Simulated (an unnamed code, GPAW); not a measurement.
# Geometry or basis: what sets the conductance of pentane-1,5-dithiol between two Pt chains, part 2 of 4

How well does pentane-1,5-dithiol between two Pt chains conduct once its atoms have relaxed, and how much do cheaper levels lose?

GPAW 26.7.0 and the unnamed code; unnamed-code plane waves; relaxation of the junction with the lead ends held (the session's first sound run).

So far. Step 2 (Relaxing the atoms): The relaxation lowered the energy of the cell by 2.26 eV.

### Step 3. Plane-wave reference (PBE)

A plane-wave run comes first: its basis does not favour the atoms, so it serves as the reference for the orbital bases.

This step: unnamed-code plane waves; Landauer transmission by layers, zero bias (unnamed code).

input.yaml reads:

```yaml
crystal:
  lattice:
    - [11.9774538301, 0.0, 0.0]
    - [0.0, 12.4316145545, 0.0]
    - [0.0, 0.0, 44.4410347552]
  atoms:
    - { symbol: Pt, position: [0.5, 0.5, 0.0270020715] }
    - { symbol: Pt, position: [0.5, 0.5, 0.0810062146] }
    - { symbol: Pt, position: [0.5, 0.5, 0.1350103577] }
    - { symbol: Pt, position: [0.5, 0.5, 0.1890145008] }
    - { symbol: Pt, position: [0.5, 0.5, 0.2430186439] }
    - { symbol: Pt, position: [0.5, 0.5, 0.297022787] }
    - { symbol: Pt, position: [0.6263436015, 0.4049575199, 0.3284747947] }
    - { symbol: Pt, position: [0.5735366616, 0.3026617326, 0.3715353088] }
    - { symbol: S, position: [0.6650776046, 0.2503003476, 0.4101560707] }
    - { symbol: H, position: [0.5671597185, 0.3914124213, 0.4378300278] }
    - { symbol: H, position: [0.7131839145, 0.3890114241, 0.4456624048] }
    - { symbol: C, position: [0.6383320454, 0.3388997471, 0.442693003] }
    - { symbol: C, position: [0.6171680576, 0.2683407279, 0.4703628924] }
    - { symbol: H, position: [0.5409357931, 0.2206857114, 0.4666260579] }
    - { symbol: H, position: [0.685870149, 0.2100562268, 0.4729033813] }
    - { symbol: H, position: [0.5398209719, 0.395181998, 0.4966336269] }
    - { symbol: C, position: [0.60530006, 0.3337049118, 0.4994918549] }
    - { symbol: H, position: [0.683500933, 0.3775291125, 0.5040371429] }
    - { symbol: H, position: [0.6406639389, 0.1989695818, 0.5290332486] }
    - { symbol: H, position: [0.4974786676, 0.2187903862, 0.5216045149] }
    - { symbol: C, position: [0.5761713591, 0.2614274521, 0.5263591758] }
    - { symbol: C, position: [0.5643857108, 0.3240639106, 0.5558400767] }
    - { symbol: H, position: [0.6439595162, 0.3607439616, 0.5626583207] }
    - { symbol: H, position: [0.5013017029, 0.3877195136, 0.5541387741] }
    - { symbol: S, position: [0.5230753657, 0.2285053798, 0.5856134306] }
    - { symbol: Pt, position: [0.4636360048, 0.3132239278, 0.6243080016] }
    - { symbol: Pt, position: [0.5550942591, 0.358862744, 0.6702351402] }
    - { symbol: Pt, position: [0.5, 0.5, 0.702977213] }
    - { symbol: Pt, position: [0.5, 0.5, 0.7569813561] }
    - { symbol: Pt, position: [0.5, 0.5, 0.8109854992] }
    - { symbol: Pt, position: [0.5, 0.5, 0.8649896423] }
    - { symbol: Pt, position: [0.5, 0.5, 0.9189937854] }
    - { symbol: Pt, position: [0.5, 0.5, 0.9729979285] }
kpoints:
  mp_grid: { grid: [1, 1, 2] }
hamiltonian:
  xc: pbe
scf:
  occupations: { method: fermi_dirac, width: 0.1 }
output:
  transmission:
    leads: [[0, 1]]
    e_range: [-2, 2]
    de: 0.025
    kmesh: [1, 1]
    reduced_basis: true
  write_potential: true
  write_density: true
  volumetric_format: npy
  elf: true
```

Launch:

```sh
dft run input.yaml --threads 4 --pin off --max-ram 8192MiB --backend cpu --events-out ev --progress --plain --runs-dir out
```

Numbers of over 12 decimals in the logs are rounded to 6 here.

Log:

```text
Engine: dft, aarch64-unknown-linux-gnu
Pseudopotentials: kind: paw
Pseudopotential: Pt, paw, valence charge 18, recommended cutoff 420 eV (normal), Pt.paw
Pseudopotential: S, paw, valence charge 6, recommended cutoff 420 eV (normal), S.paw
Pseudopotential: H, paw, valence charge 1, recommended cutoff 420 eV (normal), H.paw
Pseudopotential: C, paw, valence charge 4, recommended cutoff 420 eV (normal), C.paw
Functional definition: PBE
  parameter kappa = 0.804
  parameter beta = 0.066725
  exchange = pbe_x(kappa = kappa, mu = beta*pi^2/3)
  correlation = pbe_c(beta = beta)
Crystal: 33 atoms, lattice volume = 6617.230 Å³
Basis set: ecut = 420 eV, 129229 PW (Γ)
Bands: 198, of which v1, the nominal top of the filled ones, is band 165 counted from 1 (164 counted from 0)
Symmetry: 1 space group operations
Space group: P1 (ITA 1), of the structure as read, at distance tolerance 1.9e-4 Å
k-points: 2
Non-local potential: Pt, projectors of the file, l = 0: 3, l = 1: 2, l = 2: 2, l = 3: 1
Non-local potential: S, projectors of the file, l = 0: 2, l = 1: 2, l = 2: 2
Non-local potential: H, projectors of the file, l = 0: 2, l = 1: 1
Non-local potential: C, projectors of the file, l = 0: 2, l = 1: 2, l = 2: 1
PAW form: soft (Blöchl's): semilocal exchange-correlation on the pseudo side does not see the compensation charge
PAW one-centre angular grid: Pt, 590 points (default); XC on 64 Gauss nodes
PAW one-centre angular grid: S, 110 points (default); XC on 64 Gauss nodes
PAW one-centre angular grid: H, 110 points (default); XC on 64 Gauss nodes
PAW one-centre angular grid: C, 110 points (default); XC on 64 Gauss nodes
Initial density: superposition of atomic densities (neutral atoms: chi_scale 0, normalization atom), corrected by the library's trained network
Initial wavefunctions: pseudopotential atomic-orbital guess
Functional: x = pbe(κ = 0.804, μ = 0.219515), c = pbe(β = 0.066725)
SCF iter   1: F=—  HF=-203550.199587 eV  |F-HF|=—  |Δ(HF+E_count)|=         —  Δρ=1.24e-2  dr2=1.02e2  ethr=1.77e-3  ⟨swp⟩=8.0  Hψ=1581  notcnv=0  defer=20
preconditioner: auto → LDOS  [metal: Δε(μ)=0.091 eV  Ē_g=5.865 eV  σ=0.100 eV  W_gap=0.22  n_scr=510 (ndim 8)  ℏωp=6.5 eV  f_vac=0.843  D(μ)=37.00/eV (n_scr^D=102)  β→1.0]
SCF iter   2: F=—  HF=-203548.524272 eV  |F-HF|=—  |Δ(HF+E_count)|=    1.68e0  Δρ=5.69e-3  dr2=2.43e0  ethr=1.77e-3  ⟨swp⟩=2.0  Hψ=474  notcnv=0  defer=28
SCF iter   3: F=—  HF=-203548.566498 eV  |F-HF|=—  |Δ(HF+E_count)|=   4.22e-2  Δρ=1.57e-3  dr2=1.29e-1  ethr=7.37e-4  ⟨swp⟩=2.0  Hψ=386  notcnv=0  defer=28
SCF iter   4: F=—  HF=-203548.584771 eV  |F-HF|=—  |Δ(HF+E_count)|=   1.83e-2  Δρ=5.20e-4  dr2=2.65e-2  ethr=3.92e-5  ⟨swp⟩=2.0  Hψ=500  notcnv=0  defer=28
SCF iter   5: F=—  HF=-203548.589913 eV  |F-HF|=—  |Δ(HF+E_count)|=   5.14e-3  Δρ=2.59e-4  dr2=9.73e-3  ethr=8.02e-6  ⟨swp⟩=2.0  Hψ=422  notcnv=0  defer=28
SCF iter   6: F=—  HF=-203548.590892 eV  |F-HF|=—  |Δ(HF+E_count)|=   9.78e-4  Δρ=1.33e-4  dr2=2.67e-3  ethr=2.95e-6  ⟨swp⟩=2.0  Hψ=458  notcnv=0  defer=28
SCF iter   7: F=—  HF=-203548.591152 eV  |F-HF|=—  |Δ(HF+E_count)|=   2.61e-4  Δρ=7.29e-5  dr2=6.56e-4  ethr=8.08e-7  ⟨swp⟩=2.0  Hψ=465  notcnv=0  defer=28
SCF iter   8: F=—  HF=-203548.591466 eV  |F-HF|=—  |Δ(HF+E_count)|=   3.14e-4  Δρ=2.59e-5  dr2=7.88e-5  ethr=1.99e-7  ⟨swp⟩=2.0  Hψ=490  notcnv=0  defer=28
SCF iter   9: F=—  HF=-203548.592621 eV  |F-HF|=—  |Δ(HF+E_count)|=   1.16e-3  Δρ=1.22e-5  dr2=1.83e-5  ethr=2.39e-8  ⟨swp⟩=2.0  Hψ=552  notcnv=0  defer=28
SCF iter  10: F=—  HF=-203548.592643 eV  |F-HF|=—  |Δ(HF+E_count)|=   2.17e-5  Δρ=6.55e-6  dr2=5.61e-6  ethr=5.54e-9  ⟨swp⟩=2.0  Hψ=413  notcnv=0  defer=28
SCF iter  11: F=—  HF=-203548.592652 eV  |F-HF|=—  |Δ(HF+E_count)|=   9.19e-6  Δρ=3.10e-6  dr2=1.13e-6  ethr=1.70e-9  ⟨swp⟩=2.0  Hψ=426  notcnv=0  defer=28
SCF iter  12: F=—  HF=-203548.592658 eV  |F-HF|=—  |Δ(HF+E_count)|=   5.46e-6  Δρ=1.46e-6  dr2=2.47e-7  ethr=3.41e-10  ⟨swp⟩=2.0  Hψ=564  notcnv=0  defer=28
SCF iter  13: F=-203548.592659 eV  HF=-203548.592659 eV  |F-HF|=3.97e-7  |Δ(HF+E_count)|=   9.66e-7  Δρ=5.65e-7  dr2=3.34e-8  ethr=3.03e-11  ⟨swp⟩=21.5  Hψ=1379  notcnv=0
SCF 1 converged in 13 iterations: F = -203548.592659 eV  dr2 = 3.34e-8
[...]
WARN: The input density's exchange-correlation potential varies sharply where the density is thin. Do not read a vacuum level from v_tot or v_xc, or from such a field of the output density. On a cell that repeats whose density bears no net charge and no dipole along the vacuum's axis use v_es (v_loc + v_h of the components); under efield.dipole_correction with no amplitude use v_es + v_field, which holds any external [...]
SCF converged after 13 iterations
the last check of whether an eigenvalue changes by more than its tolerance under the output density was not made (no_room)
Free energy (F): -203548.592659 eV
Harris-Foulkes:  -203548.592659 eV  (|F-HF|=3.97e-7)
Internal energy: -203547.517172 eV  (E = F + TS)
E sigma→0 (E₀):  -203548.054915 eV
Entropy (-TS):   -1.075487 eV (-32.591 meV/atom)
Fermi energy:    -4.488989 eV
--- Per-component energies (eV) ---
  E_band       = -10154.495191
  E_kinetic    = 10986.057854
  E_local      = -122878.016036  (includes V_loc(G=0)·N_el)
  E_nonlocal   = 3438.359066
  E_hartree    = 54187.412035
  E_xc         = -4666.346096
  E_vxc        = -5365.336216  (∫ρ·V_xc dr)
  E_paw        = -152987.050487  (= ΣΔE_a)
  E_vpaw       = -4710.368912  (= ΣTr[D̂ρ^β])
  E_aug_tail   = -0.010615  (compensation charges beyond the density's cutoff)
  E_ewald      = 8372.077107
  E_smearing   = -1.075487  (= −TS)
  E_closure    = -0.000000  (closes the sum)
  Σ components = -203548.592659   (vs F -203548.592659, Δ=0.00e0)
--- Band table (eV) ---
  k-point 0: bands = [... 161 lower, -4.7104, -4.6493, -4.6156, -4.4894, -4.4227, -4.4205, -4.3980, -4.2632, ... 29 higher]
  k-point 1: bands = [... 161 lower, -4.7107, -4.6448, -4.6161, -4.4906, -4.4243, -4.4177, -4.3985, -4.2660, ... 29 higher]
Error: transmission: the layers need 6.48 GiB and 6.16 GiB are left: raise the memory limit; a lower cutoff, a narrower range of energies or a smaller cross-section takes less, and so, most of all in a narrow cell, do fewer energies or wavevectors
```

Elapsed: 4.5 min, on 4 threads of Arm Neoverse V2, shared host; peak memory 6.8 GiB.

The run ended with an error after its SCF cycle had converged; no result of it is taken.

The program's message: “Error: transmission: the layers need 6.48 GiB and 6.16 GiB are left: raise the memory limit; a lower cutoff, a narrower range of energies or a smaller cross-section takes less, and so, most of all in …”

### Step 4. GPAW, dzp

The script solves lead and junction separately, takes H and S in the orbital basis, and joins semi-infinite leads through their self-energies; the dzp basis is the working standard.

This step: GPAW LCAO, PAW setups; Landauer transmission from Green's functions with principal layers (ASE), zero bias (GPAW 26.7.0).

run.py reads:

```python
import json
import numpy as np
from ase import Atoms
from ase.transport.calculators import TransportCalculator
from gpaw import GPAW, FermiDirac
from gpaw.lcao.tools import get_lcao_hamiltonian
from scipy.linalg import eigh

# The junction with lead layers at both ends, along the third cell vector
device = Atoms(
    ['Pt', 'Pt', 'Pt', 'Pt', 'Pt', 'Pt', 'Pt', 'Pt', 'S', 'H', 'H', 'C', 'C', 'H', 'H', 'H', 'C', 'H', 'H', 'H', 'C', 'C', 'H', 'H', 'S', 'Pt', 'Pt', 'Pt', 'Pt', 'Pt', 'Pt', 'Pt', 'Pt'],
    positions=[
        [5.98873, 6.21581, 1.20000],
        [5.98873, 6.21581, 3.60000],
        [5.98873, 6.21581, 6.00000],
        [5.98873, 6.21581, 8.40000],
        [5.98873, 6.21581, 10.80000],
        [5.98873, 6.21581, 13.20000],
        [7.50200, 5.03428, 14.59776],
        [6.86951, 3.76257, 16.51141],
        [7.96594, 3.11164, 18.22776],
        [6.79313, 4.86589, 19.45762],
        [8.54213, 4.83604, 19.80570],
        [7.64559, 4.21307, 19.67374],
        [7.39210, 3.33591, 20.90341],
        [6.47903, 2.74348, 20.73734],
        [8.21498, 2.61134, 21.01632],
        [6.46568, 4.91275, 22.07091],
        [7.24995, 4.14849, 22.19793],
        [8.18660, 4.69330, 22.39993],
        [7.67352, 2.47351, 23.51078],
        [5.95853, 2.71992, 23.18064],
        [6.90107, 3.24997, 23.39195],
        [6.75990, 4.02864, 24.70211],
        [7.71300, 4.48463, 25.00512],
        [6.00432, 4.81998, 24.62650],
        [6.26511, 2.84069, 26.02527],
        [5.55318, 3.89388, 27.74489],
        [6.64862, 4.46124, 29.78594],
        [5.98873, 6.21581, 31.24103],
        [5.98873, 6.21581, 33.64103],
        [5.98873, 6.21581, 36.04103],
        [5.98873, 6.21581, 38.44103],
        [5.98873, 6.21581, 40.84103],
        [5.98873, 6.21581, 43.24103]],
    cell=[[11.97745, 0.0, 0.0], [0.0, 12.43161, 0.0], [0.0, 0.0, 44.44103]],
    pbc=True)

# One principal layer of the lead: the first 5 atoms of the device
lead = Atoms(
    ['Pt', 'Pt', 'Pt', 'Pt', 'Pt'],
    positions=[
        [5.98873, 6.21581, 1.20000],
        [5.98873, 6.21581, 3.60000],
        [5.98873, 6.21581, 6.00000],
        [5.98873, 6.21581, 8.40000],
        [5.98873, 6.21581, 10.80000]],
    cell=[[11.97745, 0.0, 0.0], [0.0, 12.43161, 0.0], [0.0, 0.0, 12.0]],
    pbc=True)

settings = dict(mode='lcao', basis='dzp', xc='PBE', h=0.2,
                occupations=FermiDirac(0.1), maxiter=250,
                mixer=dict(beta=0.1, nmaxold=8, weight=100.0),
                convergence=dict(density=0.0001))
energies = np.arange(-2, 2 + 1e-9, 0.025)
eta = 0.0001
n1, n2 = 1, 1
# k and -k transmit alike, so half of the mesh across the current serves
mesh = [(i, j) for i in range(n1) for j in range(n2) if (i, j) <= (-i % n1, -j % n2)]
weights = np.array([1 if (i, j) == (-i % n1, -j % n2) else 2 for i, j in mesh]) / (n1 * n2)

# [... helper functions left out ...]
fermi_lead = ground_state(lead, (1, 1, 10), 'lead.txt')
fermi_device = ground_state(device, (1, 1, 2), 'device.txt')
# [... loop over the mesh left out, but for ...]
        # Shift the lead onto the potential of the device's first layer
        shift = ((H[:, 0, 0] - H0[:, 0, 0]) / S0[0, 0]).real.mean()
# [...]
kT = 8.617333e-5 * 300
bias = [0.1, 0.2, 0.5, 1.0, 1.5, 2.0]
# [... integrals and printing left out ...]
```

Launch:

```sh
OMP_NUM_THREADS=1 OPENBLAS_NUM_THREADS=1 python run.py
```

Log:

```text
basis functions: device 573, principal layer 135
Fermi level: lead -5.1504 eV, device -4.7083 eV; lead shifted by -0.0179 eV
largest coupling past the next layer 8.09e-06 eV, largest misfit of the first layer 0.180 eV
  E-E_F (eV)   T (one spin)  [channel counts left out]
    -2.000    1.5960e-02
    -1.975    1.7247e-02
    -1.950    1.8939e-02
    -1.925    2.1311e-02
    -1.900    2.4716e-02
    -1.875    2.9607e-02
    -1.850    3.6460e-02
    -1.825    4.5492e-02
    -1.800    5.6381e-02
    -1.775    6.9773e-02
    -1.750    9.6193e-02
    -1.725    2.1675e-01
    -1.700    4.9011e-01
    -1.675    2.2171e-02
    -1.650    1.6298e-03
    -1.625    4.1462e-04
[...]
1.825    1.1171e-03
     1.850    1.0440e-03
     1.875    9.7922e-04
     1.900    9.2170e-04
     1.925    8.7060e-04
     1.950    8.2517e-04
     1.975    7.8477e-04
     2.000    7.4887e-04
conductance at 300 K: 0.0055855 G0 a cell; thermopower 19.35 uV/K
current from the zero-bias T(E) at 0.1 V: 0.044007 uA
current from the zero-bias T(E) at 0.2 V: 0.090932 uA
current from the zero-bias T(E) at 0.5 V: 0.21948 uA
current from the zero-bias T(E) at 1.0 V: 0.65243 uA
current from the zero-bias T(E) at 1.5 V: 1.0706 uA
current from the zero-bias T(E) at 2.0 V: 1.426 uA
```

Numbers from this step:

```yaml
conductance: 0.005585 G₀
thermopower: 19.35 μV/K
largest_coupling_past_the_next_principal_layer: 8.09e-6 eV
largest_misfit_of_the_first_principal_layer: 0.1795 eV
shift_that_aligns_the_lead: -0.01786 eV
basis_functions_of_the_junction: 573
basis_functions_of_a_principal_layer: 135
transmission_at_the_fermi_level_one_spin: 0.005242
```

One spin. Transmission, zone mean against energy, zero at the Fermi level:

```csv
energy (eV),"transmission, zone mean"
-2.000,0.0160
-1.800,0.0564
-1.700,0.490
-1.600,2.9e-4
-1.400,0.00457
-1.200,0.142
-1.150,0.157
-1.000,0.0239
-0.800,0.0106
-0.600,0.0210
-0.400,0.0189
-0.200,0.00271
0.000,0.00524
0.200,0.00662
0.400,0.00563
0.600,0.00233
0.800,0.00219
1.000,0.00801
1.200,0.0117
1.400,0.00592
1.600,0.00242
1.800,0.00120
2.000,7.5e-4
```

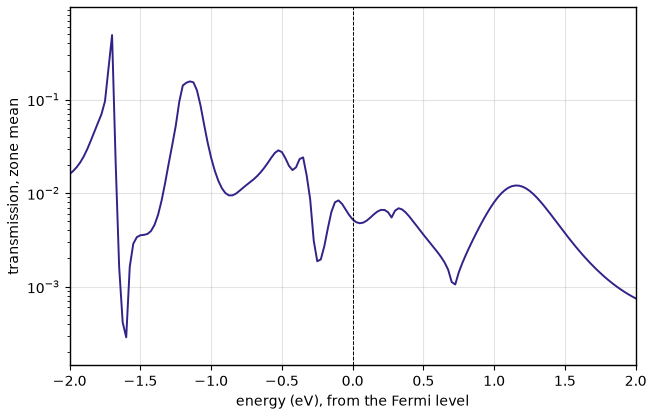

Transmission, zone mean, plotted against energy.

Not self-consistent under bias; the bias window is split evenly. Current through one cell, from the zero-bias transmission against bias:

```csv
bias (V),"current through one cell, from the zero-bias transmission (μA)"
0.100,0.0440
0.200,0.0909
0.500,0.219
1.000,0.652
1.500,1.07
2.000,1.43
```

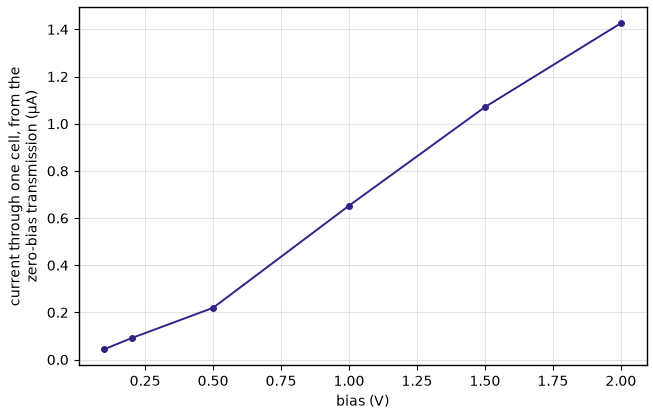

Current through one cell, from the zero-bias transmission, plotted against bias.

Transmission of the three most open eigenchannels against energy, zero at the Fermi level:

```csv
energy (eV),channel 1,channel 2,channel 3
-2.000,0.0160,5.8e-6,3.6e-9
-1.800,0.0564,1.1e-5,2.4e-9
-1.600,2.9e-4,1.2e-6,1.2e-7
-1.400,0.00456,9.9e-6,9.8e-8
-1.200,0.142,1.2e-5,3.2e-6
-1.000,0.0239,4.3e-5,7.9e-6
-0.800,0.0105,3.0e-5,7.4e-6
-0.600,0.0209,7.3e-5,4.4e-6
-0.400,0.0187,2.0e-4,6.0e-7
-0.200,0.00265,5.6e-5,2.5e-6
0.000,0.00520,4.7e-5,1.5e-7
0.200,0.00661,5.8e-6,1.5e-8
0.400,0.00563,4.1e-7,6.4e-12
0.600,0.00233,6.1e-8,0
0.800,0.00219,0,0
1.000,0.00801,0,0
1.200,0.0117,0,0
1.400,0.00592,0,0
1.600,0.00242,0,0
1.800,0.00120,0,0
2.000,7.5e-4,0,0
```

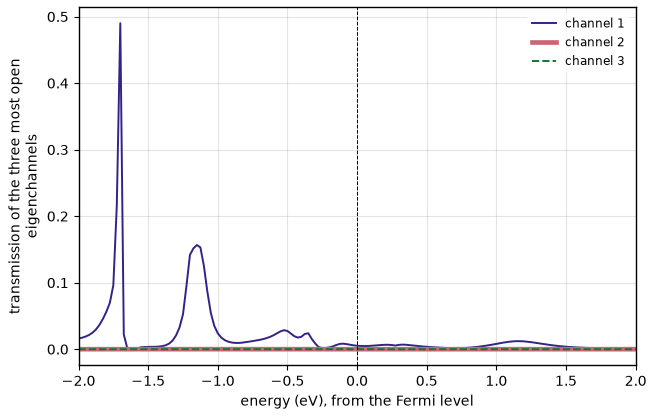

Transmission of the three most open eigenchannels, plotted against energy.

Couplings past the next layer reach 8.1e-6 eV, small enough to drop; the matrix elements of the cell's first layer differ from the bulk lead's by up to 0.18 eV. That layer keeps its own values in the calculation, and only beyond it is the lead taken as perfect. The Fermi levels of lead and junction count from different zeros of potential, one for each periodic cell; with both set to zero, the small remaining shift is what aligns them. Without spin-orbit coupling, which is large for these atoms, channel counts and T are those of the scalar-relativistic bands. By hand: G = 0.005585 × 77.48 μS = 0.433 μS, a resistance of 2311 kΩ; at 0.1 V a linear junction would pass 0.0433 μA, and the integral over the bias window gives 0.0440 μA. Mott's formula, S = -(π²/3)(k_B²T/e) d ln T/dE, has the prefactor 7.33 μV/K·eV at 300 K; T = 0.005846 at -0.025 eV and 0.004891 at 0.025 eV give a slope of -3.57 per eV and S = 26.1 μV/K, beside 19.3 μV/K from the thermal integral, which interpolates the same grid.

(Continued in part 3 of 4.)

[Logs are printed without paths, hosts, clocks, repeated set-up lines and the standing remarks that a program may print on its own settings, such as how far it seeks lower states.]

[Hosts, paths, dates, database ids (printed as entryN), source tags and the programs' standing remarks are cut or masked in the printed files.]
